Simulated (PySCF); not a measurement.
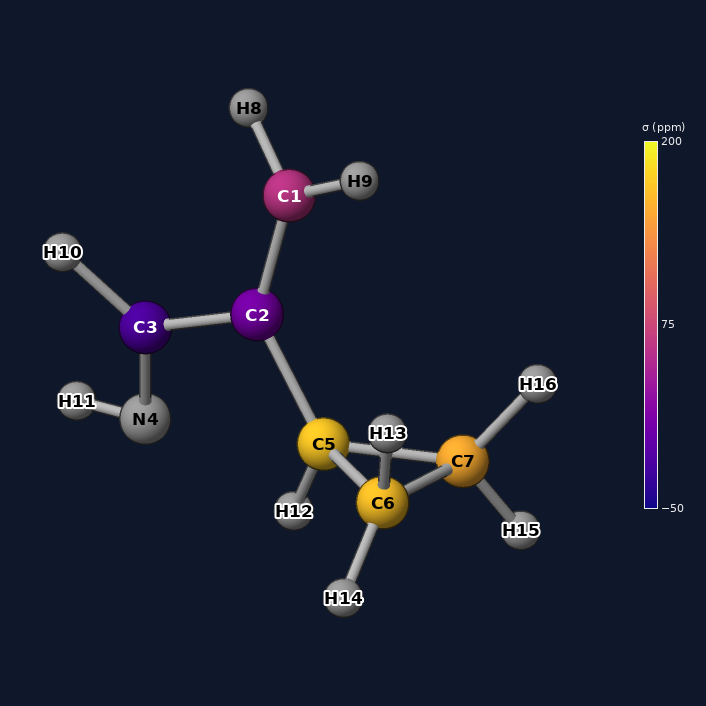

Atoms are coloured by their isotropic NMR shieldings (C only, the others grey). Geometry: a distorted geometry made from a computed GFN2-xTB structure, not a minimum. Properties computed with GIAO PBE0/pcSseg-1 NMR shielding, non-relativistic, gas phase (PySCF 2.14.0).

> Which C atom is the most shielded (lowest chemical shift)?

C5 (171.8 ppm).

> Which C atom is the least shielded (highest chemical shift)?

C3 (−16.6 ppm).

> How wide is the range of C shifts?

188.4 ppm.

List the isotropic NMR shieldings of the C atoms.

| atom | σ (ppm) |
| --- | --- |
| C1 | 61.2 |
| C2 | 8.7 |
| C3 | −16.6 |
| C5 | 171.8 |
| C6 | 168.1 |
| C7 | 154.4 |

Run time: the PBE0/pcSseg-1 NMR shielding run behind this (16 atoms in its input) needed 20 s (wall time) on one thread (processor not recorded).
